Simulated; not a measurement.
# Simulated STM of 2H-CrSeTe on Ti(0001), part 2 of 3

Wanted: filled- and empty-state images of 2H-CrSeTe on Ti(0001).

Plane-wave DFT, PBE-D3(BJ), built-in PAW (the session's first sound run).

So far, work function, upper face (eV): step 2 (relaxation) 5.09.

### Step 3. Band densities for the images

This step: plane-wave DFT, PBE-D3(BJ), built-in PAW; Tersoff-Hamann images.

In the Tersoff-Hamann model the current follows the density of the states between the Fermi level and the bias, at the tip's place. That density is a faint tail, so the mesh is dense, empty bands are added and converged tightly, and narrow windows give the spectrum.

File input.yaml:

```yaml
crystal:
  lattice:
    - [5.9755752861, 0.0, 0.0]
    - [-2.9877876431, 5.175, 0.0]
    - [0.0, 0.0, 29.5385783408]
  atoms:
    - { symbol: Ti, position: [0.1666666667, 0.3333333333, 0.2877592788] }
    - { symbol: Ti, position: [0.1666666667, 0.8333333333, 0.2877592788] }
    - { symbol: Ti, position: [0.6666666667, 0.3333333333, 0.2877592788] }
    - { symbol: Ti, position: [0.6666666667, 0.8333333333, 0.2877592788] }
    - { symbol: Ti, position: [0.0, 0.0, 0.3670555798] }
    - { symbol: Ti, position: [0.0, 0.5, 0.3670555798] }
    - { symbol: Ti, position: [0.5, 0.0, 0.3670555798] }
    - { symbol: Ti, position: [0.5, 0.5, 0.3670555798] }
    - { symbol: Ti, position: [0.1582066112, 0.334133617, 0.4439366834] }
    - { symbol: Ti, position: [0.1666666667, 0.8333333333, 0.4443651695] }
    - { symbol: Ti, position: [0.665866383, 0.3240729942, 0.4439366834] }
    - { symbol: Ti, position: [0.6759270058, 0.8417933888, 0.4439366834] }
    - { symbol: Ti, position: [0.0100228781, 0.0046627857, 0.5191506375] }
    - { symbol: Ti, position: [-0.0046627857, 0.5053600923, 0.5191506375] }
    - { symbol: Ti, position: [0.4946399077, -0.0100228781, 0.5191506375] }
    - { symbol: Ti, position: [0.5, 0.5, 0.5136530084] }
    - { symbol: Te, position: [0.5, 0.5, 0.6051549583] }
    - { symbol: Te, position: [0.8333333333, 0.1666666667, 0.5972496639] }
    - { symbol: Te, position: [0.1666666667, 0.8333333333, 0.5986937478] }
    - { symbol: Cr, position: [0.4989303844, 0.8312300089, 0.6627217267] }
    - { symbol: Cr, position: [0.8322996244, 0.5010696156, 0.6627217267] }
    - { symbol: Cr, position: [0.1687699911, 0.1677003756, 0.6627217267] }
    - { symbol: Se, position: [0.5, 0.5, 0.7130308319] }
    - { symbol: Se, position: [0.8333333333, 0.1666666667, 0.7107940109] }
    - { symbol: Se, position: [0.1666666667, 0.8333333333, 0.7113406849] }
kpoints:
  mp_grid: { grid: [12, 12, 1] }
hamiltonian:
  xc: pbe
  dispersion: d3bj
scf:
  occupations: { method: fermi_dirac, width: 0.05 }
  convergence: { dr2_threshold: 1.0e-09 }
  n_extra_bands: 46
efield:
  axis: 3
  dipole_correction: true
  ramp_position: 0.97
  ramp_width: 0.06
output:
  band_densities:
    - { e_range: [-0.2, 0] }
    - { e_range: [-0.7, 0] }
    - { e_range: [-1.5, 0] }
    - { e_range: [0, 0.2] }
    - { e_range: [0, 0.7] }
    - { e_range: [0, 1.5] }
    - { e_range: [-2.0, -1.8] }
    - { e_range: [-1.8, -1.6] }
    - { e_range: [-1.6, -1.4] }
    - { e_range: [-1.4, -1.2] }
    - { e_range: [-1.2, -1.0] }
    - { e_range: [-1.0, -0.8] }
    - { e_range: [-0.8, -0.6] }
    - { e_range: [-0.6, -0.4] }
    - { e_range: [-0.4, -0.2] }
    - { e_range: [0.2, 0.4] }
    - { e_range: [0.4, 0.6] }
    - { e_range: [0.6, 0.8] }
    - { e_range: [0.8, 1.0] }
    - { e_range: [1.0, 1.2] }
    - { e_range: [1.2, 1.4] }
    - { e_range: [1.4, 1.6] }
    - { e_range: [1.6, 1.8] }
    - { e_range: [1.8, 2.0] }
  band_residual_tolerance: 0.0001
  dos: { projected: true, e_range: [-5, 4] }
  write_potential: true
  write_density: true
  volumetric_format: npy
```

On the command line:

```bash
$ dft run input.yaml --threads 4 --pin off --max-ram 12288MiB --backend cpu --events-out ev --progress --plain --runs-dir out
```

Numbers of over 12 decimals in the logs are rounded to 6 here.

Log:

```text
[...]
Crystal: 25 atoms, lattice volume = 913.439 Å³
Basis set: ecut = 420 eV, 17763 PW (Γ)
Bands: 211, of which v1, the nominal top of the filled ones, is band 165 counted from 1 (164 counted from 0)
Symmetry: 3 space group operations
[...]
k-points: 26 of 144 (time reversal used)
[...]
SCF iter   1: F=—  HF=-87484.980414 eV  |F-HF|=—  |Δ(HF+E_count)|=         —  Δρ=2.71e-2  dr2=1.38e2  ethr=1.77e-3  p=-0.193 e·Å  D=-3.83e-2 V/Å  ΔV_dip=1.13 eV  dr2_dipole=7.64e1  V_vac-E_F(+/−)=4.96/3.83 eV  ⟨swp⟩=8.9  Hψ=22944  notcnv=0  defer=10
[...]
SCF iter  15: F=-87484.098783 eV  HF=-87484.098783 eV  |F-HF|=1.02e-10  |Δ(HF+E_count)|=  2.91e-11  Δρ=1.03e-7  dr2=2.52e-10  ethr=1.00e-12  p=-0.121 e·Å  D=-2.39e-2 V/Å  ΔV_dip=0.71 eV  dr2_dipole=1.03e-10  V_vac-E_F(+/−)=5.12/4.42 eV  ⟨swp⟩=16.8  Hψ=16074  notcnv=0
[...]
SCF 1 converged in 15 iterations: F = -87484.098783 eV  dr2 = 2.52e-10
[...]
NSCF: frozen V_eff on 26 k-points
efield: sawtooth ramp at fractional position 0.9700 (kept from the solve that this one continues, or follows in the run), width 0.0600; the density the first Hamiltonian is built on has a dipole p = -0.121 e·Å; the dipole correction subtracts the counter field D = -2.39e-2 V/Å, which shifts the + side's vacuum level by +0.71 eV against the − side's; the planar-averaged density in the ramp window peaks in size at 8.6e-6 e/Å³
WARN: The output density's exchange-correlation potential varies sharply where the density is thin. Do not read a vacuum level from v_tot or v_xc, or from such a field of the output density. On a cell that repeats whose density bears no net charge and no dipole along the vacuum's axis use v_es (v_loc + v_h of the components); under efield.dipole_correction with no amplitude use v_es + v_field, which holds any externa [...]
SCF converged after 15 iterations
Free energy (F): -87484.098783 eV
[...]
Internal energy: -87483.798127 eV  (E = F + TS)
E sigma→0 (E₀):  -87483.948455 eV
Entropy (-TS):   -0.300656 eV (-12.026 meV/atom)
Fermi energy:    4.336566 eV
Dipole field:    D = -0.023927 V/Å  (p = -0.120784 e·Å, saw-weighted, corrected)
Work function:   Φ+ = 5.1226 eV   Φ− = 4.4158 eV
[...]
--- Band table (eV; the first three rows and the last of 26) ---
  k-point 0: bands = [... 161 lower, 4.4941, 4.4941, 4.5649, 4.6448, 4.6448, 4.7631, 4.7682, 4.7682, ... 42 higher]
  k-point 1: bands = [... 161 lower, 4.5135, 4.5177, 4.5535, 4.6202, 4.6241, 4.7054, 4.7433, 4.7624, ... 42 higher]
  k-point 2: bands = [... 161 lower, 4.5011, 4.5229, 4.5292, 4.5591, 4.5711, 4.5934, 4.6697, 4.6856, ... 42 higher]
  k-point 25: bands = [... 161 lower, 3.9699, 3.9976, 4.0268, 4.0392, 4.0775, 4.1340, 4.2840, 4.3525, ... 42 higher]
--- Band densities, each state counted as filled ---
  window                                       electrons  max residual (eV)  cut levels
  e_range: [-0.2, 0]                            7.555556             3.5e-6           0
  e_range: [-0.7, 0]                           22.347222             3.5e-6           0
  e_range: [-1.5, 0]                           43.861111             3.5e-6           0
  e_range: [0, 0.2]                             7.916667             1.9e-5           0
  e_range: [0, 0.7]                            29.458333             3.2e-5           0
  e_range: [0, 1.5]                            64.194444             4.7e-6           0
  e_range: [-2, -1.8]                           5.625000             1.1e-6           0
  e_range: [-1.8, -1.6]                         6.416667             1.1e-6           0
  e_range: [-1.6, -1.4]                         4.916667             1.3e-6           0
  e_range: [-1.4, -1.2]                         4.277778             1.2e-6           0
  e_range: [-1.2, -1]                           3.986111             1.3e-6           0
  e_range: [-1, -0.8]                           6.694444             1.7e-6           0
  e_range: [-0.8, -0.6]                        10.319444             1.4e-6           0
  e_range: [-0.6, -0.4]                         4.277778             1.3e-6           0
  e_range: [-0.4, -0.2]                         4.708333             1.7e-6           0
  e_range: [0.2, 0.4]                           8.888889             2.1e-5           0
  e_range: [0.4, 0.6]                           7.611111             2.9e-5           0
  e_range: [0.6, 0.8]                          10.166667             3.2e-5           0
  e_range: [0.8, 1]                             9.833333             3.3e-5           0
  e_range: [1, 1.2]                             8.527778             2.1e-5           0
  e_range: [1.2, 1.4]                           7.791667             3.2e-6           0
  e_range: [1.4, 1.6]                           7.722222             4.7e-6           0
  e_range: [1.6, 1.8]                           6.347222             4.6e-6           0
  e_range: [1.8, 2]                             5.763889             3.3e-6           0
```

Run time: 15 min. Hardware: 4 threads of Arm Neoverse V1, shared host; peak memory 7.5 GiB; 59 min of CPU time.

The column dr2 measures how far the density is from self-consistency, as an energy; F and HF (Harris–Foulkes) agree once it is small.

Numbers from this step:

```yaml
energy_at_zero_smearing: -87483.9485 eV
work_function_upper_face: 5.123 eV
work_function_lower_face: 4.416 eV
dipole_along_the_normal: -0.1208 e·Å
decay_constant_at_minus_0p2_v: 1.147 Å⁻¹
decay_constant_at_minus_0p7_v: 1.193 Å⁻¹
decay_constant_at_minus_1p5_v: 1.226 Å⁻¹
decay_constant_at_plus_0p2_v: 1.221 Å⁻¹
decay_constant_at_plus_0p7_v: 1.268 Å⁻¹
decay_constant_at_plus_1p5_v: 1.101 Å⁻¹
step_between_the_vacuum_levels: 0.7068 eV
```

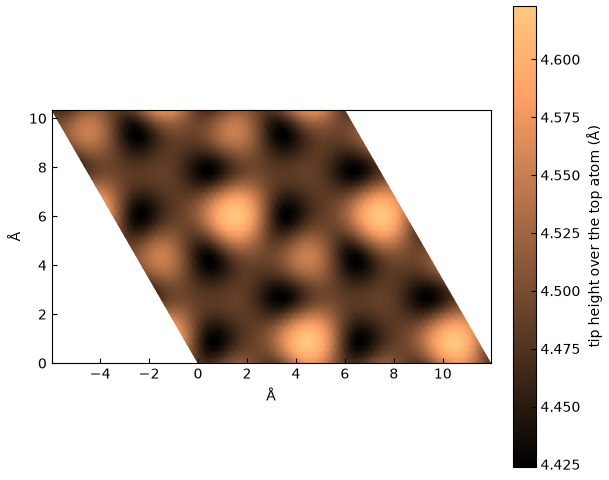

Tip height over the top atom over a1 and a2. Constant current at the density 3.300e-07 e/Å^3, sample bias +0.7 V. The cell is repeated, with its origin at the lower left corner.

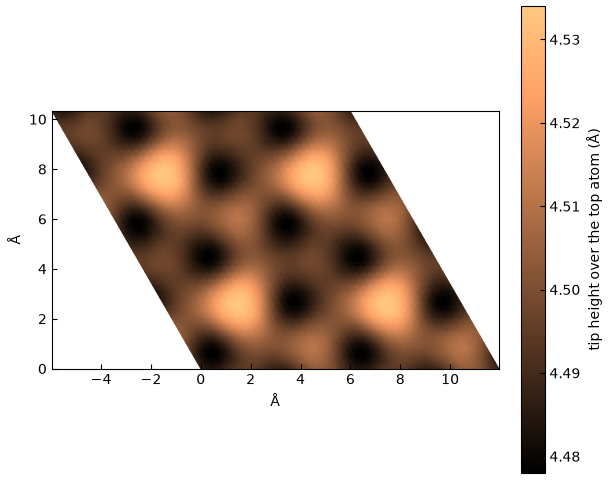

Tip height over the top atom over a1 and a2. Constant current at the density 1.067e-05 e/Å^3, sample bias +1.5 V. The cell is repeated, with its origin at the lower left corner.

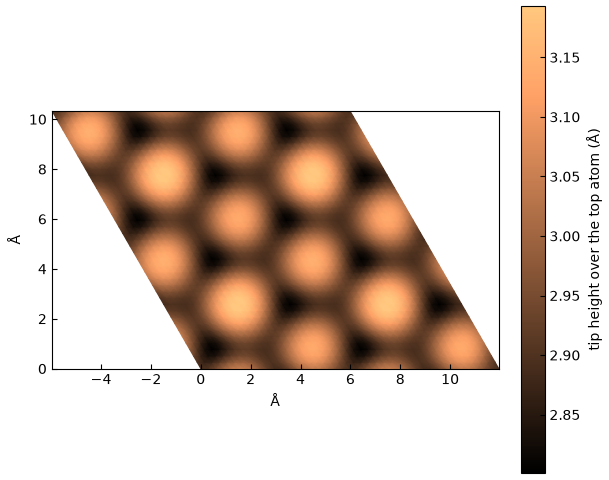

Tip height over the top atom over a1 and a2. Constant current at the density 9.734e-05 e/Å^3, sample bias -0.7 V. The cell is repeated, with its origin at the lower left corner.

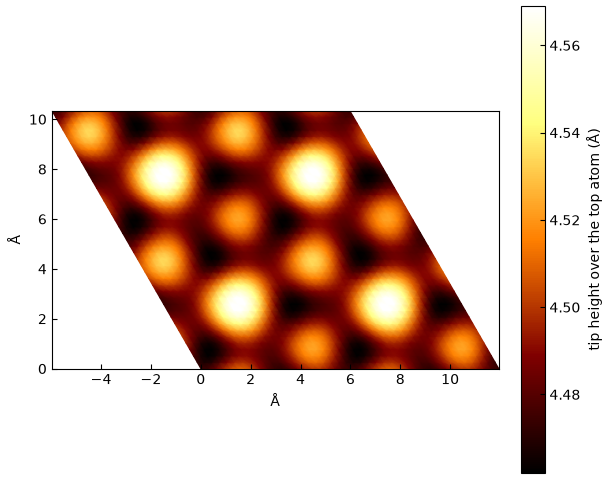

Tip height over the top atom over a1 and a2. Constant current at the density 2.770e-06 e/Å^3, sample bias -0.7 V. The cell is repeated, with its origin at the lower left corner.

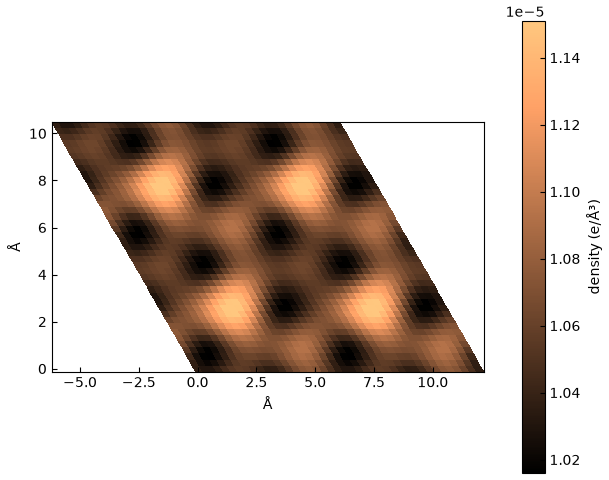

Density over a1 and a2. Constant height 4.5 Å over the top atom, sample bias +1.5 V. The cell is repeated, with its origin at the lower left corner.

Table of local density of states 4 A over the top atom by energy, zero at the Fermi level; values in e/(Å³ eV):

```tsv
energy (eV)	mean over the cell	over Se (atom 23)	over Cr (atom 20)
-1.90	5.1e-6	1.1e-5	4.1e-6
-1.70	2.3e-6	4.5e-6	1.7e-6
-1.50	1.3e-6	1.6e-6	8.4e-7
-1.30	2.8e-7	4.5e-7	1.8e-7
-1.10	2.1e-7	2.8e-7	1.2e-7
-0.90	2.6e-6	5.7e-6	9.7e-7
-0.70	4.3e-6	8.1e-6	1.9e-6
-0.50	6.3e-6	8.0e-6	4.8e-6
-0.30	1.2e-5	1.6e-5	1.0e-5
-0.10	2.6e-5	3.2e-5	2.4e-5
0.10	1.4e-6	1.5e-6	1.2e-6
0.30	1.3e-6	1.4e-6	1.0e-6
0.50	1.1e-6	1.3e-6	6.9e-7
0.70	4.8e-6	3.7e-6	3.8e-6
0.90	9.1e-6	7.6e-6	7.3e-6
1.10	1.8e-5	2.0e-5	1.6e-5
1.30	9.1e-5	1.0e-4	8.8e-5
1.50	5.8e-5	6.4e-5	5.4e-5
1.70	1.9e-5	2.7e-5	1.8e-5
1.90	1.0e-5	3.0e-5	9.6e-6
```

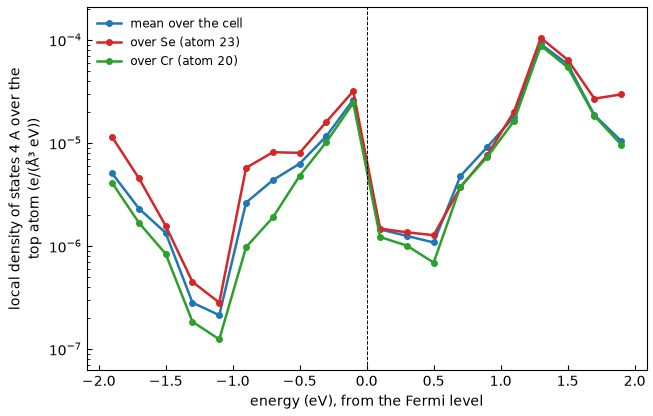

Local density of states 4 A over the top atom against energy.

States from 0 to 0.2 eV. The planar mean of the window's density by height over the top atom:

```tsv
height over the top atom (Å)	planar mean of the window's density (e/Å³)
1.50	1.1e-4
1.75	6.2e-5
2.00	3.5e-5
2.25	1.9e-5
2.50	1.1e-5
2.75	5.9e-6
3.00	3.3e-6
3.25	1.8e-6
3.50	9.8e-7
3.75	5.3e-7
4.00	2.9e-7
4.25	1.6e-7
4.50	8.5e-8
4.75	4.6e-8
5.00	2.5e-8
5.25	1.3e-8
5.50	7.2e-9
5.75	3.9e-9
6.00	2.1e-9
6.25	1.1e-9
6.50	6.1e-10
6.75	3.3e-10
```

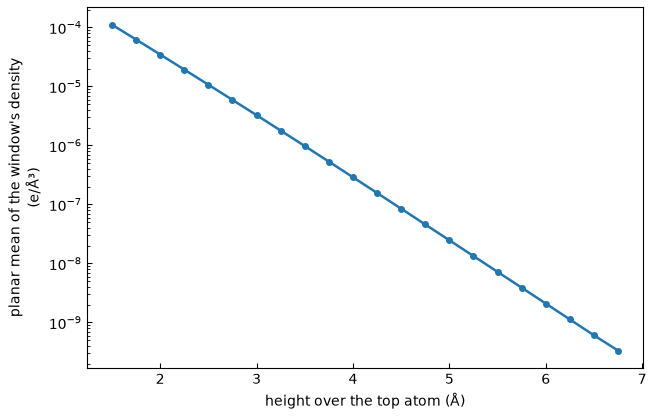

Planar mean of the window's density, plotted against height over the top atom.

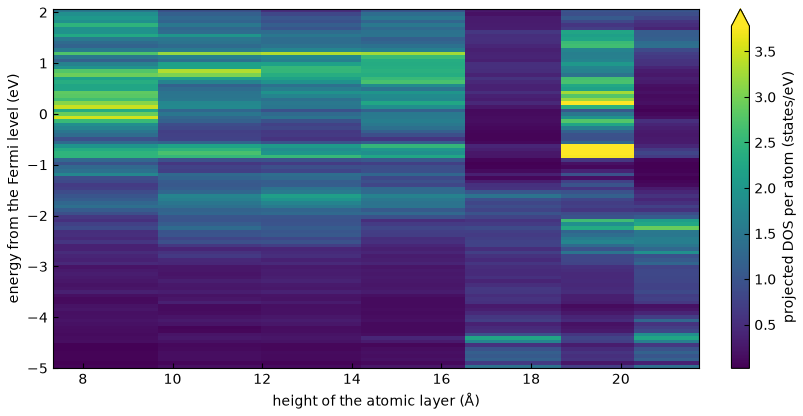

Projected DOS per atom over height of the atomic layer and energy from the Fermi level. Layers: Ti4 Ti4 Ti4 Ti4 Te3 Cr3 Se3 from below.

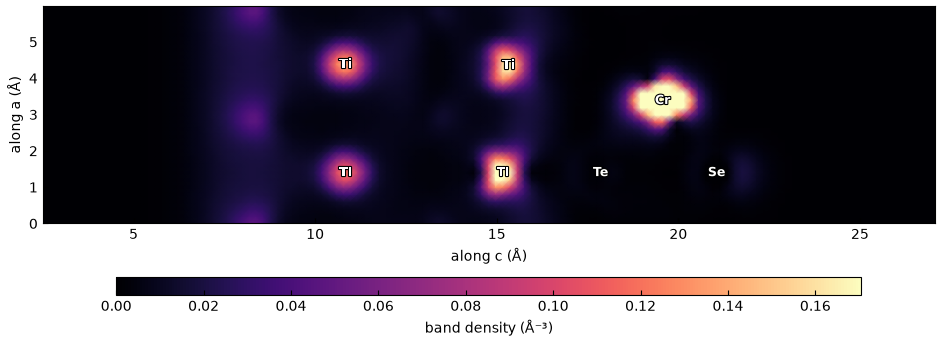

Band density in the ca plane at fractional y = 0.500, with atoms of Ti and Te and Cr and Se within 0.2 Å of it. The map starts off the cell's origin, so that atoms lie inside it. The far vacuum is left out of the map.

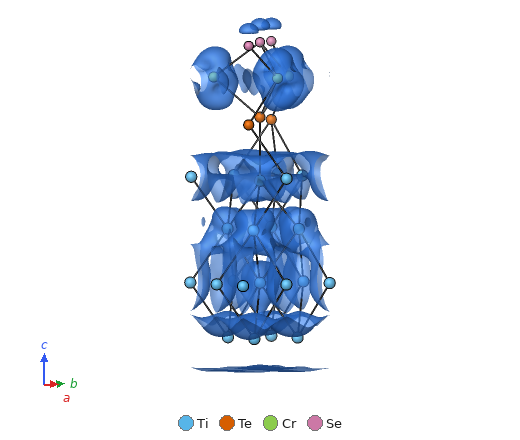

Surface of band density = 0.014 Å⁻³, which holds about 70 % of the integral of its size. Bonds to atoms that aren't drawn are left out.

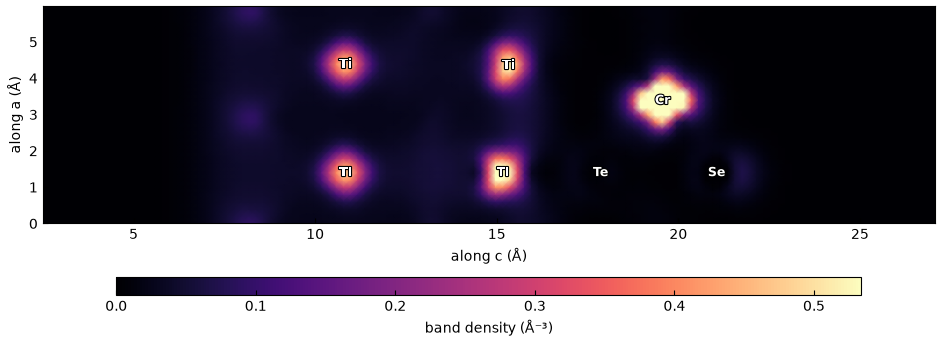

Band density in the ca plane at fractional y = 0.500, with atoms of Ti and Te and Cr and Se within 0.2 Å of it. The map starts off the cell's origin, so that atoms lie inside it. The far vacuum is left out of the map.

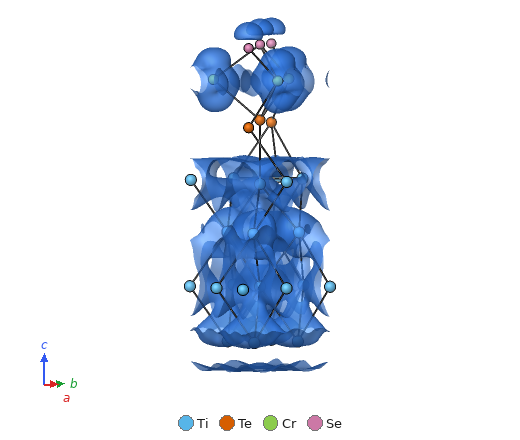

Surface of band density = 0.039 Å⁻³, which holds about 70 % of the integral of its size. Bonds to atoms that aren't drawn are left out.

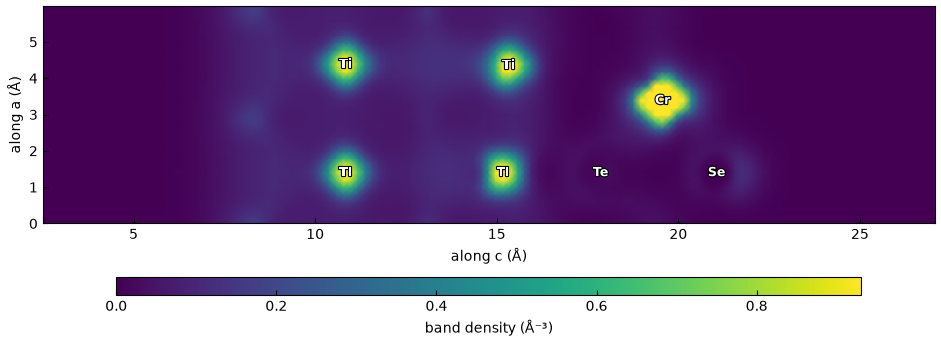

Band density in the ca plane at fractional y = 0.500, with atoms of Ti and Te and Cr and Se within 0.2 Å of it. The map starts off the cell's origin, so that atoms lie inside it. The far vacuum is left out of the map.

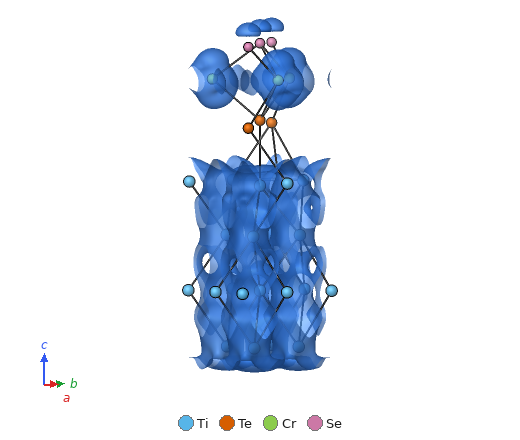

Surface of band density = 0.081 Å⁻³, which holds about 70 % of the integral of its size. Bonds to atoms that aren't drawn are left out.

By hand: a state at energy E under a flat barrier decays with κ = 0.512 √(barrier in eV) Å⁻¹. For the window at +0.2 V the mean barrier is 5.12 − (+0.10) = 5.02 eV, so κ = 1.15 Å⁻¹ for states at the zone centre; the fit gives 1.22 Å⁻¹. It is larger, as for states with momentum along the surface, which decay faster.

Over the biases and setpoints the corrugation runs from 0.058 to 0.48 Å.

(Part 2 of 3 ends here.)

[Logs are printed without paths, hosts, clocks, repeated set-up lines and the standing remarks that a program may print on its own settings, such as how far it seeks lower states.]

[Hosts, paths, dates, database ids (printed as entryN), source tags and the programs' standing remarks are cut or masked in the printed files.]
